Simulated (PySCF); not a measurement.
C₉H₉PS

Input file:

```
{"job": {"kind": "nmr", "xc": "PBE0", "basis": "pcSseg-1"}, "charge": 0, "multiplicity": 1}
C     -2.479516    -0.085813    -1.283943
P     -1.631593    -0.622072     0.257322
S     -2.269801    -2.298456     0.995755
C     -1.610099     0.817605     1.364839
C     -0.364886     1.282164     1.519756
C      0.654953     0.608974     0.732477
C      2.008694     0.904979     0.691382
C      2.843252     0.143160    -0.112099
C      2.341680    -0.907597    -0.864243
C      0.987593    -1.213677    -0.832548
C      0.154867    -0.448262    -0.043897
H     -3.538834     0.036616    -1.059405
H     -2.060147     0.846593    -1.654965
H     -2.366025    -0.875801    -2.025752
H     -2.482081     1.168807     1.891036
H     -0.099123     2.101071     2.171337
H      2.406942     1.719071     1.279451
H      3.899004     0.367712    -0.146608
H      3.009113    -1.496230    -1.475453
H      0.590861    -2.038165    -1.407479
```

Launched as:

```sh
OMP_NUM_THREADS=1 python probes_run.py task.json out
```

Geometry: GFN2-xTB.

All numbers below come from PBE0/pcSseg-1, SCF density, gas phase, non-relativistic (PySCF).

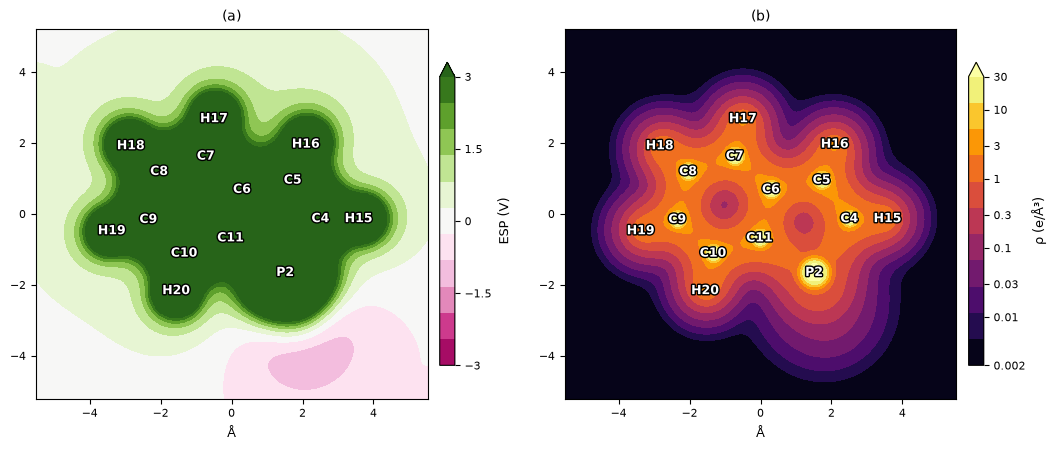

Figure 1. (a) molecular electrostatic potential; (b) total electron density on the plane of atoms P2, C11 and C6.

**Interpret the plot.**

The plane passes through P, C and H nuclei.
C–C (1.34 Å): ρ at the midpoint is about 2.3 e/Å³.
C–P (1.82 Å): ρ at the midpoint is about 1.2 e/Å³.
C–H (1.08 Å): ρ at the midpoint is about 2 e/Å³.
C–C (1.38 Å): ρ at the midpoint is about 2.1 e/Å³.
C–C (1.45 Å): ρ is about 1.9 e/Å³ halfway.
In this plane, outside the dense part of the molecule, the potential is most negative (−1.1 V) near S3, which lies off the plane.

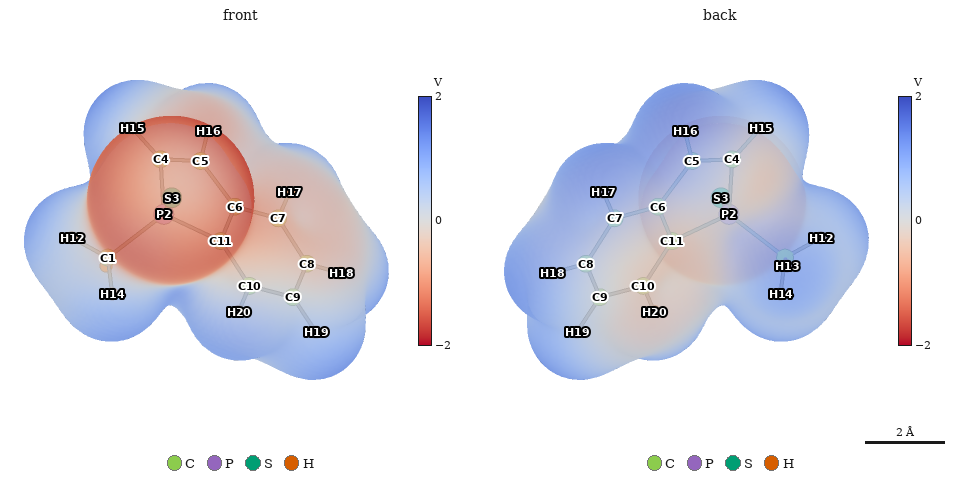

Figure 2. The electrostatic potential painted on the density surface at 0.002 e/bohr³, seen from the front and from behind; the colour scale runs from red (negative) to blue (positive).

**Where is the surface potential most negative and most positive?**

The most negative region (about −1.6 V) lies over S3, the most positive (about +1.3 V) over H16 and H17.

The PBE0/pcSseg-1 NMR shielding run behind this (20 atoms in its input) took 79 s (wall time) on one thread of Arm Neoverse V1, with a peak memory of 1.1 GiB. The host was shared with other jobs.
